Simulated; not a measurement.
Consider OsSe2 (1T sheet).

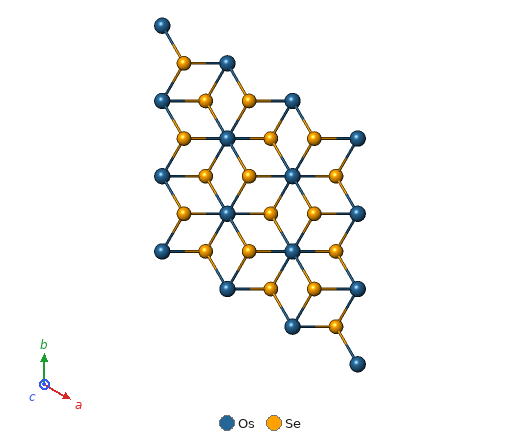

The structure (osmium blue, selenium orange). 3×3×1 cells are drawn. Some periodic images of atoms are drawn too.

The cell holds 3 atoms: 1 Os and 2 Se. Its edges and angles: a = 3.609 Å, b = 3.609 Å, c = 29.947 Å, α = 90.0°, β = 90.0°, γ = 120.0°. Vacuum lies along c.

```
Os Se
1.0
     0.00000    2.55171    2.55171
     2.55171   -2.55171    0.00000
    17.28985   17.28985  -17.28985
Os Se
1 2
Direct
  0.00000 0.00000 0.31845
  0.33333 0.66667 0.36353
  0.66667 0.33333 0.27338
```

The structure was relaxed with PBEsol. The structure was generated from a model, not taken from a measurement. The runs that relaxed it are not among those shown. The program's search for lower electronic states was switched off, so nothing shows that the state found is the lowest. Spin-orbit coupling is left out unless a run names it. PAW set soft_2, made with PBE.

A constrained-RPA run (non-magnetic PBEsol; Os t2g + anion p, bands v8 to c1, 6×6×1 mesh, medium accuracy) builds 9 functions on bands 7.1 eV wide, with 16.0 electrons in the window. The bare on-site interaction is 13.5 eV and the bare J 0.55 eV.

**Question.** Estimate U, U′ and J.

On the Os t2g shell, U = 3.74 eV (28 % of the bare value), U′ = 2.93 eV, J = 0.39 eV.

The parent state is non-magnetic and the interaction static (zero frequency); U depends on the window and the orbitals, so it belongs to this model alone. Spin-orbit coupling, which is strong for atoms this heavy, is left out. A window that holds the anion p bands defines a model with explicit ligands; its U belongs to that model and is not the U of DFT+U.

The run (SCF and constrained RPA, PBEsol, OsSe2, 3 atoms, k-mesh 6×6×1, cutoff 420 eV, screening k-mesh 6×6×1) took 11 min on 4 threads of Arm Neoverse V2, shared host.

[Paths, hosts, dates, memory and timing lines, banners, echoed tables and standing remarks are left out of the program output.]

[Logs are printed without paths, hosts, clocks, repeated set-up lines and the standing remarks that a program may print on its own settings, such as how far it seeks lower states.]

[Runs of the session that timed out or met a known fault of the program may be left out.]

[Hosts, paths, dates, database ids (printed as entryN), source tags and the programs' standing remarks are cut or masked in the printed files.]
